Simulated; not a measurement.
# Single-point calculation of Cd$_{2}$Sb$_{3}$As

Cd$_{2}$Sb$_{3}$As (P-6m2, 6 atoms in the cell), computed with DFT, r2SCAN+rVV10, plane waves, PAW, no spin polarisation.

The structure was built on a prototype by a generator; it need not be a known phase. The geometry comes from this level: r2scan-rvv10. Figures and captions count atoms from 1; the log counts them from 0 in places.

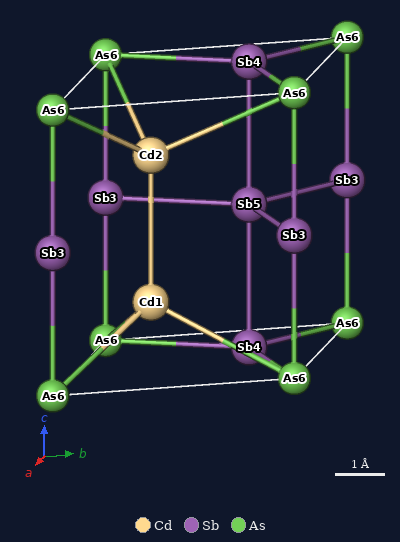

**Figure 1.** The structure as given in the input (ball-and-stick view of the cell of the calculation, seen slightly off an axis; atoms are numbered from 1 in the order of the input). An atom can appear more than once, as a periodic image.

The input:
```yaml
crystal:
  lattice:
    - [5.2860786808, 3.4e-09, 0.0]
    - [-2.6430393433, 4.5778784223, 0.0]
    - [0.0, 0.0, 6.0982301779]
  atoms:
    - { symbol: Cd, position: [0.6666666667, 0.3333333333, 0.2428129138] }
    - { symbol: Cd, position: [0.6666666667, 0.3333333333, 0.7571870862] }
    - { symbol: Sb, position: [0.0, 0.0, 0.5] }
    - { symbol: Sb, position: [0.3333333333, 0.6666666667, 0.0] }
    - { symbol: Sb, position: [0.3333333333, 0.6666666667, 0.5] }
    - { symbol: As, position: [0.0, 0.0, 0.0] }
kpoints:
  mp_grid: { grid: [6, 6, 6] }
  band_path:
    path:
      - [0.0, 0.0, 0.0]
      - [0.5, 0.0, 0.0]
      - [0.3333333333, 0.3333333333, 0.0]
      - [0.0, 0.0, 0.5]
      - [0.5, 0.0, 0.5]
      - [0.3333333333, 0.3333333333, 0.5]
    npoints: 1
hamiltonian:
  xc: r2scan
  dispersion: rvv10
scf:
  occupations: { method: fermi_dirac, width: 0.03 }
  n_extra_bands: 5
output:
  forces: true
  stress: true
  eigenvalues: true
```

Run as:
```bash
dft run input.yaml --threads 2 --pin off --max-ram 2211MiB --backend cpu --events-out ev --progress --plain --runs-dir out
```

The program's output:
```
scf.n_extra_bands = 5 over 50 filled bands (N_el = 100.0): the run solves 55 bands
Engine: dft, aarch64-unknown-linux-gnu
Pseudopotentials: kind: paw
Pseudopotential: Cd, paw, valence charge 20, recommended cutoff 500 eV (meta_gga), Cd.paw
Pseudopotential: Sb, paw, valence charge 15, recommended cutoff 500 eV (meta_gga), Sb.paw
Pseudopotential: As, paw, valence charge 15, recommended cutoff 500 eV (meta_gga), As.paw
Functional definition: r2SCAN+rVV10
  parameter k0 = 0.174
  parameter k1 = 0.065
  parameter a1 = 4.9479
  exchange = r2scan_x(k0 = k0, k1 = k1, a1 = a1)
  correlation = r2scan_c + rvv10(11.95, 0.0093)
Crystal: 6 atoms, lattice volume = 147.571 Å³
Basis set: ecut = 500 eV, 3779 PW (Γ), exchange–correlation on 180×180×200 points (64 copies of the dense FFT grid, shifted against one another)
Bands: 55, of which v1, the nominal top of the filled ones, is band 50 counted from 1 (49 counted from 0)
Symmetry: 12 space group operations
Space group: P-6m2 (ITA 187), of the structure as read, at distance tolerance 5.3e-5 Å
k-points: 28 of 216 (time reversal used)
Non-local potential: Cd, projectors of the file, l = 0: 3, l = 1: 2, l = 2: 2, l = 3: 1
Non-local potential: Sb, projectors of the file, l = 0: 2, l = 1: 2, l = 2: 2, l = 3: 2
Non-local potential: As, projectors of the file, l = 0: 2, l = 1: 2, l = 2: 3, l = 3: 1
PAW form: soft (Blöchl's): semilocal exchange-correlation on the pseudo side does not see the compensation charge
rVV10 density: all electrons in the spheres
PAW frozen core: Cd, regenerated for the run's functional (the file was generated under x = pbe(κ = 0.804, μ = 0.2195149727645171), c = pbe(β = 0.06672455060314922))
PAW frozen core: Sb, regenerated for the run's functional (the file was generated under x = pbe(κ = 0.804, μ = 0.2195149727645171), c = pbe(β = 0.06672455060314922))
PAW frozen core: As, regenerated for the run's functional (the file was generated under x = pbe(κ = 0.804, μ = 0.2195149727645171), c = pbe(β = 0.06672455060314922))
PAW one-centre angular grid: Cd, 590 points (default); XC on 160 Gauss nodes
PAW one-centre angular grid: Sb, 590 points (default); XC on 160 Gauss nodes
PAW one-centre angular grid: As, 590 points (default); XC on 160 Gauss nodes
Initial density: superposition of atomic densities (neutral atoms: chi_scale 0, normalization atom), corrected by the library's trained network
Initial wavefunctions: pseudopotential atomic-orbital guess
Functional: x = r2scan, c = r2scan + rvv10(b = 11.95, C = 0.0093); τ floored in thin density (d = 2e-4 eV/Å³)
SCF iter   1: F=—  HF=-40886.092196 eV  |F-HF|=—  |Δ(HF+E_count)|=         —  Δρ=5.05e-3  dr2=2.04e-2  dr2_τ=1.17e-2  ethr=1.77e-3  ⟨swp⟩=6.0  Hψ=5627  notcnv=0
preconditioner: auto → Kerker (q_TF=auto, 2.557 Å⁻¹)  [metal: Δε(μ)=0.056 eV  Ē_g=8.819 eV  σ=0.030 eV  W_gap=0.38  n_scr=40 (ndim 8)  ℏωp=20.3 eV  f_vac=0.000  D(μ)=3.89/eV (n_scr^D=22)]
SCF iter   2: F=—  HF=-40886.131880 eV  |F-HF|=—  |Δ(HF+E_count)|=   3.97e-2  Δρ=3.18e-3  dr2=9.59e-3  dr2_τ=5.65e-4  ethr=2.04e-5  ⟨swp⟩=2.0  Hψ=3185  notcnv=0  defer=7
SCF iter   3: F=—  HF=-40886.134953 eV  |F-HF|=—  |Δ(HF+E_count)|=   3.07e-3  Δρ=9.53e-4  dr2=1.94e-3  dr2_τ=4.50e-5  ethr=9.59e-6  ⟨swp⟩=2.0  Hψ=2759  notcnv=0  defer=7
SCF iter   4: F=—  HF=-40886.135182 eV  |F-HF|=—  |Δ(HF+E_count)|=   2.29e-4  Δρ=3.46e-4  dr2=3.09e-4  dr2_τ=4.29e-6  ethr=1.94e-6  ⟨swp⟩=2.0  Hψ=2724  notcnv=0  defer=7
SCF iter   5: F=—  HF=-40886.135210 eV  |F-HF|=—  |Δ(HF+E_count)|=   2.82e-5  Δρ=9.42e-5  dr2=2.12e-5  dr2_τ=7.95e-7  ethr=3.09e-7  ⟨swp⟩=2.0  Hψ=2726  notcnv=0  defer=7
SCF iter   6: F=—  HF=-40886.135259 eV  |F-HF|=—  |Δ(HF+E_count)|=   4.89e-5  Δρ=2.34e-5  dr2=8.47e-7  dr2_τ=5.10e-8  ethr=2.12e-8  ⟨swp⟩=2.0  Hψ=2731  notcnv=0  defer=7
SCF iter   7: F=—  HF=-40886.135259 eV  |F-HF|=—  |Δ(HF+E_count)|=   2.71e-7  Δρ=9.79e-6  dr2=1.29e-7  dr2_τ=5.14e-9  ethr=8.47e-10  ⟨swp⟩=2.0  Hψ=2802  notcnv=0  defer=7
SCF iter   8: F=-40886.135260 eV  HF=-40886.135260 eV  |F-HF|=1.15e-8  |Δ(HF+E_count)|=   8.78e-8  Δρ=3.18e-6  dr2=2.11e-8  dr2_τ=3.59e-10  ethr=1.00e-10  ⟨swp⟩=5.6  Hψ=5598  notcnv=0
SCF 1 converged in 8 iterations: F = -40886.135260 eV  dr2 = 2.11e-8
  greatest PAW one-centre occupation: 1.001 electrons in one spin orbital (limit 2), on the Cd atom at site 1 (counted from 0), in its partial waves of l = 1
NSCF: frozen V_eff on 6 k-points
SCF converged after 8 iterations
Free energy (F): -40886.135260 eV
Harris-Foulkes:  -40886.135260 eV  (|F-HF|=1.15e-8)
Internal energy: -40886.123902 eV  (E = F + TS)
E sigma→0 (E₀):  -40886.129581 eV
Entropy (-TS):   -0.011358 eV (-1.893 meV/atom)
Fermi energy:    12.228625 eV
--- Per-component energies (eV) ---
  E_band       = -1587.485000
  E_kinetic    = 1732.309777
  E_local      = -12326.730816  (includes V_loc(G=0)·N_el)
  E_nonlocal   = 483.727273
  E_hartree    = 5881.075859
  E_xc         = -782.253262
  E_vxc        = -883.360284  (∫ρ·V_xc dr)
  E_paw        = -23861.483532  (= ΣΔE_a)
  E_vpaw       = -2416.058453  (= ΣTr[D̂ρ^β])
  E_aug_tail   = 0.000004  (compensation charges beyond the density's cutoff)
  E_vtau       = 60.472692  (kinetic-family band-sum trace: ∫τ·v_τ [+ j·A + Jᵃ·Aᵃ] dr)
  E_ewald      = -12011.700366
  E_core_change = -1.068838  (= ΣΔE_core)
  E_smearing   = -0.011358  (= −TS)
  E_closure    = -0.000000  (closes the sum)
  Σ components = -40886.135260   (vs F -40886.135260, Δ=0.00e0)
--- Forces (eV/Å), atoms counted from 1 ---
  atom   1  Cd    -0.00000000     0.00000000     0.00154348
  atom   2  Cd    -0.00000000     0.00000000    -0.00154348
  atom   3  Sb     0.00000000     0.00000000     0.00000000
  atom   4  Sb     0.00000000    -0.00000000     0.00000000
  atom   5  Sb     0.00000000    -0.00000000     0.00000000
  atom   6  As     0.00000000     0.00000000     0.00000000
  max |Σ_I F_I| component: 6.42e-17 eV/Å
--- Stress (GPa, compression-positive) ---
        0.616947      -0.000000       0.000000
       -0.000000       0.616947       0.000000
        0.000000       0.000000      -0.619895
  P = ⅓ Tr σ = 0.2047 GPa (2.047 kbar)
--- Band table (eV; the first three rows and the last of 28) ---
  k-point 0: bands = ["-93.6740", "-93.6723", "-53.8321", "-53.8178", "-53.8178", "-53.8155", "-53.8155", "-53.8021", "-24.6020", "-24.6020", "-24.5953", "-24.5947", "-24.5947", "-18.1035", "-18.0448", "-18.0448", "-18.0293", "-18.0293", "-18.0003", "-17.9946", "-17.9946", "-17.9938", "-17.9938", "-17.9749", "-17.9749", "-17.9469", "-17.9469", "-17.8751", "-1.2438", "1.4289", "2.3623", "2.6460", "2.6460", "2.7844", "2.7844", "2.9743", "2.9743", "3.2012", "3.2012", "3.2079", "3.2316", "6.0035", "6.3189", "8.1191", "8.1191", "9.4524", "9.6809", "9.8552", "9.8552", "10.0421", "10.0421", "13.6555", "13.7643", "13.7643", "14.4399"]
  k-point 1: bands = ["-93.6739", "-93.6724", "-53.8304", "-53.8177", "-53.8177", "-53.8156", "-53.8156", "-53.8038", "-24.6020", "-24.6020", "-24.5953", "-24.5947", "-24.5947", "-18.0908", "-18.0448", "-18.0448", "-18.0261", "-18.0261", "-18.0000", "-17.9946", "-17.9946", "-17.9932", "-17.9932", "-17.9750", "-17.9750", "-17.9507", "-17.9507", "-17.8883", "-1.1361", "1.0948", "2.4282", "2.6784", "2.6784", "2.7978", "2.7978", "2.9622", "2.9622", "3.1606", "3.1606", "3.1770", "3.3127", "5.8176", "6.6081", "8.2033", "8.2033", "9.7116", "9.7116", "9.7225", "10.1558", "10.1558", "10.2005", "12.6047", "13.1266", "13.1266", "14.1925"]
  k-point 2: bands = ["-93.6737", "-93.6726", "-53.8260", "-53.8173", "-53.8173", "-53.8160", "-53.8160", "-53.8083", "-24.6020", "-24.6020", "-24.5952", "-24.5947", "-24.5947", "-18.0590", "-18.0448", "-18.0448", "-18.0191", "-18.0191", "-17.9986", "-17.9939", "-17.9939", "-17.9916", "-17.9916", "-17.9751", "-17.9751", "-17.9601", "-17.9601", "-17.9221", "-0.8211", "0.4174", "2.6054", "2.7674", "2.7674", "2.8339", "2.8339", "2.9289", "2.9289", "3.0550", "3.0550", "3.1103", "3.4764", "5.0924", "7.9328", "8.4484", "8.4484", "9.3075", "9.3075", "9.9401", "10.5729", "10.5729", "11.5515", "11.7130", "12.1313", "12.1313", "12.2437"]
  k-point 27: bands = ["-93.6735", "-93.6728", "-53.8225", "-53.8171", "-53.8171", "-53.8162", "-53.8162", "-53.8117", "-24.6021", "-24.6020", "-24.5951", "-24.5947", "-24.5947", "-18.0939", "-18.0496", "-18.0484", "-18.0200", "-18.0011", "-17.9937", "-17.9935", "-17.9930", "-17.9893", "-17.9892", "-17.9813", "-17.9621", "-17.9547", "-17.9518", "-17.9243", "0.5607", "1.3889", "1.5198", "1.5352", "2.7921", "2.8717", "2.8894", "2.9299", "2.9389", "2.9702", "3.0669", "3.2196", "3.2381", "3.2481", "5.8569", "6.0094", "10.8925", "11.0269", "11.0629", "11.3740", "11.6094", "11.6780", "11.7317", "11.8489", "11.9247", "12.0882", "15.7106"]
```

File bands.tsv:
```
# k_distance	band_0	band_1	band_2	band_3	band_4	band_5	band_6	band_7	band_8	band_9	band_10	band_11	band_12	band_13	band_14	band_15	band_16	band_17	band_18	band_19	band_20	band_21	band_22	band_23	band_24	band_25	band_26	band_27	band_28	band_29	band_30	band_31	band_32	band_33	band_34	band_35	band_36	band_37	band_38	band_39	band_40	band_41	band_42	band_43	band_44	band_45	band_46	band_47	band_48	band_49	band_50	band_51	band_52	band_53	band_54
# fermi_ev = 12.228625
# lock_threshold_ev = 1e-6
# [0, 0, 0] at k_distance = 0.000000
# [0.5, 0, 0] at k_distance = 0.686255
# [0.3333333333, 0.3333333333, 0] at k_distance = 1.082465
# [0, 0, 0.5] at k_distance = 2.027622
# [0.5, 0, 0.5] at k_distance = 2.713877
# [0.3333333333, 0.3333333333, 0.5] at k_distance = 3.110087
# levels_relative_to = fermi_ev
# free_energy_ev = -40886.135260
# largest_residual_norms_ev = 4.814e-4 4.877e-4 3.279e-4 3.648e-4 3.326e-4 3.451e-4 3.397e-4 3.449e-4 2.214e-4 2.250e-4 2.179e-4 2.154e-4 2.256e-4 6.617e-4 7.261e-4 6.242e-4 6.524e-4 7.481e-4 6.509e-4 6.633e-4 6.559e-4 6.707e-4 6.179e-4 6.408e-4 7.392e-4 6.544e-4 6.416e-4 6.397e-4 6.488e-4 1.202e-3 6.649e-4 5.648e-4 5.225e-4 4.630e-4 4.730e-4 4.023e-4 5.285e-4 4.696e-4 5.449e-4 1.010e-3 6.951e-4 7.437e-4 1.536e-3 1.846e-3 1.249e-3 1.367e-3 9.802e-4 1.115e-3 1.263e-3 1.276e-3 1.356e-3 2.064e-3 1.442e-3 2.011e-3 2.253e-3
0.000000	-105.902622	-105.900904	-66.060742	-66.046441	-66.046441	-66.044123	-66.044123	-66.030705	-36.830630	-36.830630	-36.823938	-36.823289	-36.823289	-30.332115	-30.273443	-30.273443	-30.257883	-30.257883	-30.228908	-30.223258	-30.223258	-30.222411	-30.222411	-30.203508	-30.203508	-30.175515	-30.175515	-30.103765	-13.472422	-10.799680	-9.866345	-9.582631	-9.582631	-9.444204	-9.444204	-9.254362	-9.254362	-9.027380	-9.027380	-9.020700	-8.996978	-6.225109	-5.909735	-4.109559	-4.109559	-2.776266	-2.547701	-2.373375	-2.373375	-2.186501	-2.186501	1.426891	1.535706	1.535706	2.211318
0.686255	-105.902593	-105.900876	-66.060738	-66.046442	-66.046438	-66.044122	-66.044119	-66.030703	-36.830677	-36.830633	-36.823906	-36.823292	-36.823290	-30.336011	-30.305936	-30.294710	-30.260492	-30.250775	-30.235855	-30.227236	-30.222230	-30.222035	-30.221564	-30.179084	-30.174152	-30.171209	-30.169665	-30.102847	-12.418707	-11.424313	-10.327352	-9.865658	-9.620418	-9.339590	-9.300320	-9.235126	-9.108866	-9.034282	-9.027869	-8.859611	-8.795207	-8.126531	-5.744668	-5.557473	-5.376738	-4.192635	-2.769405	-2.312479	-0.180601	0.224021	0.898569	1.733873	1.977309	3.016173	3.619712
1.082465	-105.902613	-105.900864	-66.060738	-66.046444	-66.046444	-66.044119	-66.044119	-66.030703	-36.830676	-36.830643	-36.823904	-36.823296	-36.823286	-30.334674	-30.322609	-30.276911	-30.262022	-30.247469	-30.242438	-30.229395	-30.222446	-30.221544	-30.221396	-30.182862	-30.180136	-30.173414	-30.152845	-30.103267	-12.123082	-11.649010	-10.103957	-9.921657	-9.866315	-9.273581	-9.266598	-9.257452	-9.219099	-9.031778	-9.031166	-8.849527	-8.699207	-8.058201	-7.309889	-4.890437	-4.662328	-4.240599	-1.952935	-1.838817	-0.984207	-0.800935	0.861920	1.060376	2.137191	3.012478	3.855360
2.027622	-105.902136	-105.901377	-66.051145	-66.045722	-66.045722	-66.044841	-66.044841	-66.040325	-36.830629	-36.830629	-36.823753	-36.823276	-36.823276	-30.273385	-30.273385	-30.265230	-30.243947	-30.243947	-30.222989	-30.222119	-30.222119	-30.217870	-30.217870	-30.203712	-30.203712	-30.195273	-30.195273	-30.177610	-12.665145	-12.347327	-9.448963	-9.371402	-9.371402	-9.348332	-9.348332	-9.339259	-9.339259	-9.277151	-9.277151	-9.269787	-8.563188	-7.530275	-3.459655	-3.459655	-3.318225	-3.318225	-2.812809	-2.557460	-1.238854	-1.223097	-1.015846	-1.015846	-0.943927	-0.943927	1.354867
2.713877	-105.902128	-105.901381	-66.051148	-66.045725	-66.045722	-66.044844	-66.044841	-66.040322	-36.830679	-36.830635	-36.823725	-36.823281	-36.823279	-30.305862	-30.303463	-30.264076	-30.246962	-30.234382	-30.222722	-30.222009	-30.221555	-30.217916	-30.217801	-30.205193	-30.192230	-30.186414	-30.169727	-30.165125	-11.846170	-11.282852	-10.511123	-10.281293	-9.435834	-9.391251	-9.310782	-9.294774	-9.278823	-9.258756	-9.235382	-9.093328	-9.002017	-8.951288	-4.882901	-4.647729	-4.544805	-4.373068	-1.418214	-1.311441	-0.479918	-0.471927	1.028784	1.601061	1.701569	2.004767	2.237354
3.110087	-105.902121	-105.901378	-66.051148	-66.045723	-66.045723	-66.044843	-66.044843	-66.040323	-36.830677	-36.830644	-36.823721	-36.823285	-36.823276	-30.322525	-30.278238	-30.276980	-30.248604	-30.229700	-30.222329	-30.222118	-30.221584	-30.217883	-30.217855	-30.209968	-30.190675	-30.183287	-30.180434	-30.152885	-11.667936	-10.839708	-10.708813	-10.693413	-9.436561	-9.356923	-9.339208	-9.298707	-9.289774	-9.258394	-9.161683	-9.009041	-8.990567	-8.980564	-6.371699	-6.219235	-1.336105	-1.201705	-1.165730	-0.854667	-0.619208	-0.550587	-0.496962	-0.379737	-0.303968	-0.140463	3.481931
```

Summary:

- outcome: converged
- space group (tolerance 0.01 Å): P-6m2 (187)
- electrons treated: 100
- free energy: −40886.1353 eV
- Fermi energy: 12.229 eV
- band gap: none (metallic)
- pressure: 0.20 GPa
- largest force (length of the vector): 0.002 eV/Å
- hardware: 2 threads of Arm Neoverse V1, 24 GiB of memory available, shared host
- wall time: 36 s (CPU time 71 s)
- peak memory: 0.92 GiB
